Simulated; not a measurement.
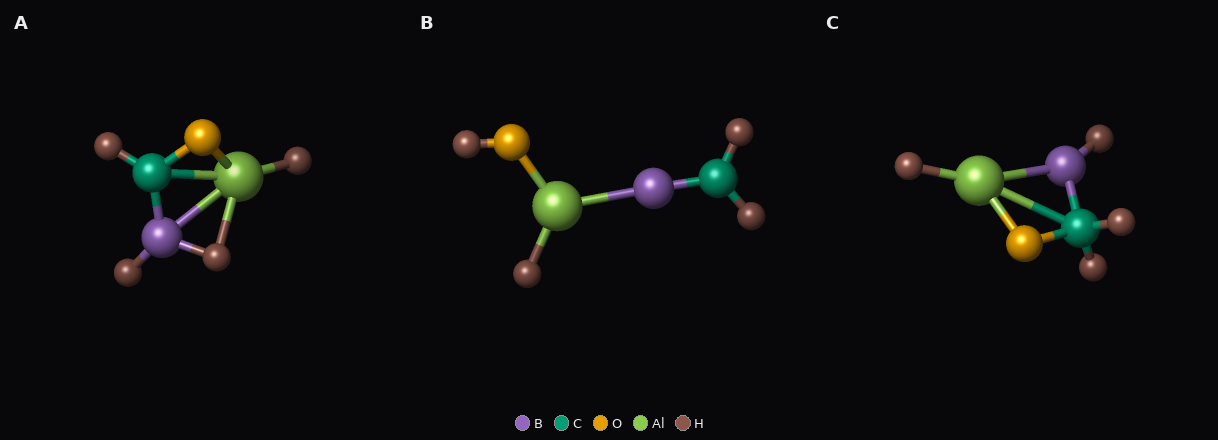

3 stationary structures of one formula. Geometries: PBE0-D4/def2-TZVP. Electronic energies: RHF-CCSD(T) (frozen core)/def2-TZVPP, without zero-point energy. No frequency run is at hand to confirm each as a minimum. Each is one conformer, not always the lowest.

> Rank them by energy, lowest first.

B is lowest (Cs); A lies 12.9 kJ/mol above it (C1), C lies 65.2 kJ/mol above it (Cs).

Time and hardware: 3 timed runs behind this (CCSD(T)/def2-TZVPP; inputs of 8 atoms) took 31 to 32 s of wall time each, on 2 threads of Arm Neoverse V2. The hosts were shared with other jobs. The program was a development build.
